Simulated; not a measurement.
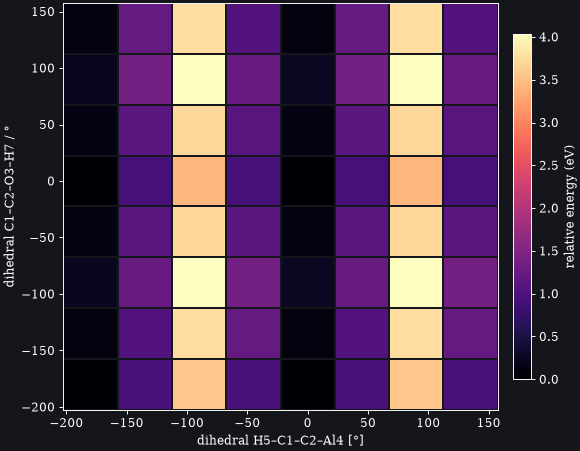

Energy landscape of C₂H₅AlO, SMILES C=[C](O)[AlH2]. The first coordinate is: dihedral H5–C1–C2–Al4; the second: dihedral C1–C2–O3–H7. Nothing is relaxed (all other coordinates rigid). Grid: 8 × 8 points. Energies are in eV, from the lowest grid point. Energies and slopes of some neighbouring points disagree (a jump in structure or state, or too coarse a mesh). The dihedral twists a double bond; near 90° a spin-restricted reference is unreliable. Theory: RKS wB97X-V/def2-SVP.

In the figure: one coloured cell a grid point. 

**Describe this landscape.**

The lowest grid point is at dihedral H5–C1–C2–Al4 = −180°, dihedral C1–C2–O3–H7 = −180°. Some other grid points that lie below all their computed neighbours, which need not make them true minima: dihedral H5–C1–C2–Al4 = 0°, dihedral C1–C2–O3–H7 = −180° (0.0009 eV higher); dihedral H5–C1–C2–Al4 = −180°, dihedral C1–C2–O3–H7 = 0° (0.0023 eV higher); dihedral H5–C1–C2–Al4 = 0°, dihedral C1–C2–O3–H7 = 0° (0.0035 eV higher). The highest grid point, dihedral H5–C1–C2–Al4 = −90°, dihedral C1–C2–O3–H7 = 90°, lies 4.04 eV above the lowest.

The input of one point:

```yaml
crystal:
  periodic: [false, false, false]
  atoms:
    - { symbol: C, position_ang: [-0.316311, 1.273252, -0.665732] }
    - { symbol: C, position_ang: [0.323032, 0.131261, -0.341288] }
    - { symbol: O, position_ang: [1.478701, -0.17458, -1.015155] }
    - { symbol: Al, position_ang: [-0.480023, -0.970196, 1.067985] }
    - { symbol: H, position_ang: [0.071302, 1.942746, -1.444711] }
    - { symbol: H, position_ang: [-1.2414, 1.559177, -0.155956] }
    - { symbol: H, position_ang: [1.830798, -1.009361, -0.688925] }
    - { symbol: H, position_ang: [0.242813, -2.326758, 1.480696] }
    - { symbol: H, position_ang: [-1.82012, -0.471569, 1.746363] }
basis:
  gaussian: { orbitals: def2-SVP }
hamiltonian:
  xc: { name: wB97X-V }
output:
  forces: true
```

The whole map (64 points run) took 16 min on 1 thread of Arm Neoverse V1, on a shared host.
